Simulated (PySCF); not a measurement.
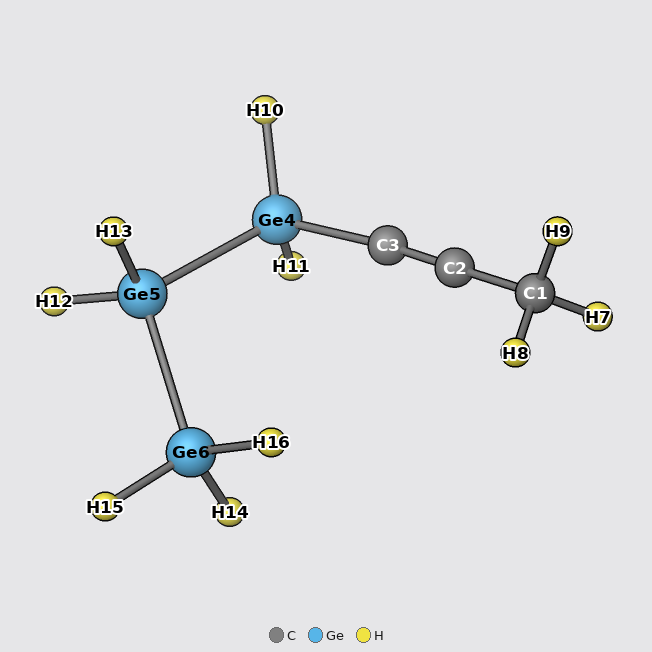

Numbered structure. The computed structure is the end point of a PBE0-D3(BJ)/def2-SVP optimisation. No frequency run is at hand to confirm it as a minimum.

Give these bond angles: C2–C1–H7, C2–C1–H8, C3–Ge4–Ge5, C3–Ge4–H10, Ge4–Ge5–H12, Ge4–Ge5–H13, Ge5–Ge4–H10, Ge5–Ge4–H11, Ge5–Ge6–H14, Ge5–Ge6–H15, Ge6–Ge5–H12, Ge6–Ge5–H13.

```json
{"angle": "C2–C1–H7", "degrees": "111.1"}
{"angle": "C2–C1–H8", "degrees": "111.0"}
{"angle": "C3–Ge4–Ge5", "degrees": "106.2"}
{"angle": "C3–Ge4–H10", "degrees": "109.6"}
{"angle": "Ge4–Ge5–H12", "degrees": "110.5"}
{"angle": "Ge4–Ge5–H13", "degrees": "109.6"}
{"angle": "Ge5–Ge4–H10", "degrees": "112.7"}
{"angle": "Ge5–Ge4–H11", "degrees": "110.4"}
{"angle": "Ge5–Ge6–H14", "degrees": "109.9"}
{"angle": "Ge5–Ge6–H15", "degrees": "110.9"}
{"angle": "Ge6–Ge5–H12", "degrees": "110.6"}
{"angle": "Ge6–Ge5–H13", "degrees": "109.4"}
```

The PBE0-D3(BJ)/def2-SVP geometry optimisation behind this (16 atoms in its input) took 5.5 min (wall time) on one thread of Arm Neoverse V2, with a peak memory of 1.1 GiB. The host was shared with other jobs, which can slow a run.
